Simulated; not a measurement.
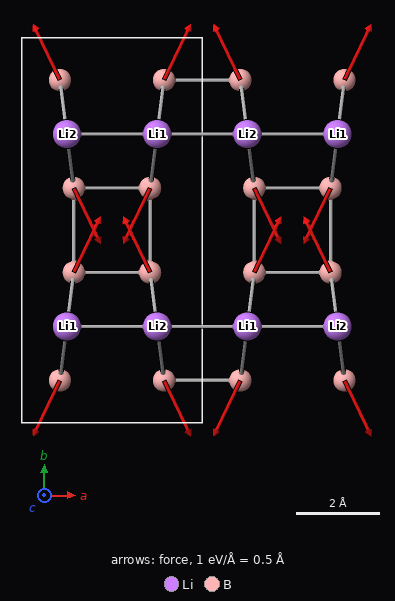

Starting geometry of a crystal of LiB$_{2}$ (a generated structure, set up in Cmmm) (coarse preliminary run) with the computed forces as red arrows. A ball-and-stick model of the conventional cell (2 times the calculation's cell), repeated 2 × 1 × 1 with one cell outlined, seen along the c axis. Lengths and directions refer to the drawn axes.

The calculation used DFT PBE, scalar-relativistic, plane waves, PAW. Settings: plane-wave cutoff 420 eV; k-point mesh 4 × 4 × 6; occupations gaussian; smearing width 0.1 eV; no spin polarisation; cell and atoms relaxed; force threshold 0.04 eV/Å; at most 70 steps.

Q: What follows when this structure is relaxed?

A: It isn't relaxed: the largest force vector, on B atoms, is 3.14 eV/Å. The final displacements have little in common with the starting forces (cosine between the two patterns 0.17). The energy falls by 5.208 eV per cell of the calculation in 14 accepted moves (16 points after the start). The largest force component goes from 2.8 to 0.015 eV/Å. Pressure: −6.47 GPa at the start and 0.08 GPa at the end. At 2 points the geometry stayed and the basis and grid were re-selected for the new cell (energy shift of 16.3 meV per cell of the calculation at most each time). The largest moves relative to the cell, 0.15 Å, are those of B atoms. Li stays in place. The volume changes by −10.2 %, with a 4.399 → 3.245 Å (−26.2 %), b 9.381 → 9.810 Å (+4.6 %), c 3.126 → 3.638 Å (+16.4 %). Among the contacts that change: B–B 2.536 → 1.622 Å, Li–Li 2.199 → 1.622 Å, B–Li 2.049 → 2.335 Å, B–B 1.863 → 1.622 Å. New near contacts form: B–B (2.54 → 1.62 Å). Bond angles that change, for instance: Li–Li–B 94.7° → 90.0°, Li–B–B 94.7° → 90.0°, Li–Li–B 85.3° → 90.0°. The space group (tolerance 0.01 Å) goes from Cmmm (No. 65) to Pmmm (No. 47).

The PBE cell relaxation behind this (6 atoms in its input) took 44 s of wall time on one thread of AMD EPYC 7R43 (Zen 3), with a peak memory of 0.39 GiB. The command was `dft run input.yaml --threads 1 --pin off --max-ram 2560MiB --backend cpu --events-out ev --progress --plain --runs-dir out`. The host was shared with other jobs. The program was a development build.
